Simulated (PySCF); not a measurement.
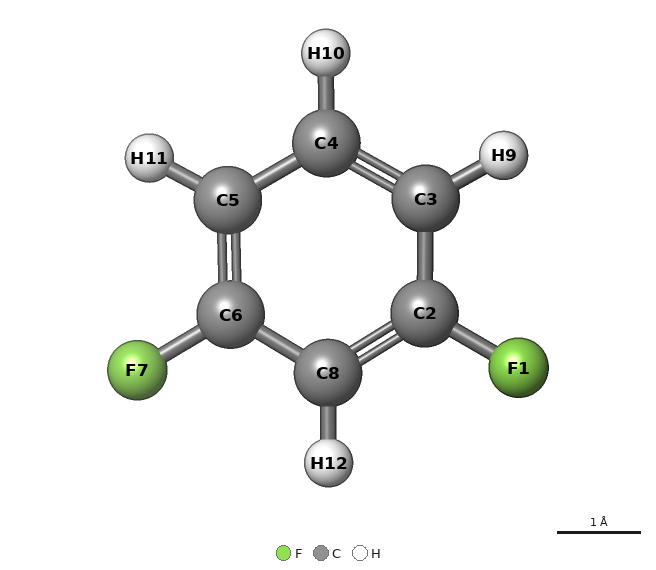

Numbered structure. Computed geometry: PBE0-D3(BJ)/def2-SVP optimisation. No frequency run is at hand to confirm it as a minimum.

### How are the neighbours of atom 3 arranged?

C3 has 3 neighbours (C2 at 1.39, C4 at 1.39, H9 at 1.09 Å); the arrangement is trigonal planar.

### How are the neighbours of atom 8 arranged?

C8 has 3 neighbours (C2 at 1.39, C6 at 1.39, H12 at 1.09 Å); the arrangement is trigonal planar.

### How are the neighbours of atom 4 arranged?

C4 has 3 neighbours (C3 at 1.39, C5 at 1.39, H10 at 1.09 Å); the arrangement is trigonal planar.

### What is the geometry at C2?

C2 has 3 neighbours (F1 at 1.33, C3 at 1.39, C8 at 1.39 Å); the arrangement is trigonal planar.

### What is the dihedral angle C4–C5–C6–F7?

180° in size, that is anti.

The PBE0-D3(BJ)/def2-SVP geometry optimisation behind this (12 atoms in its input) took 52 s (wall time) on one thread (processor not recorded).
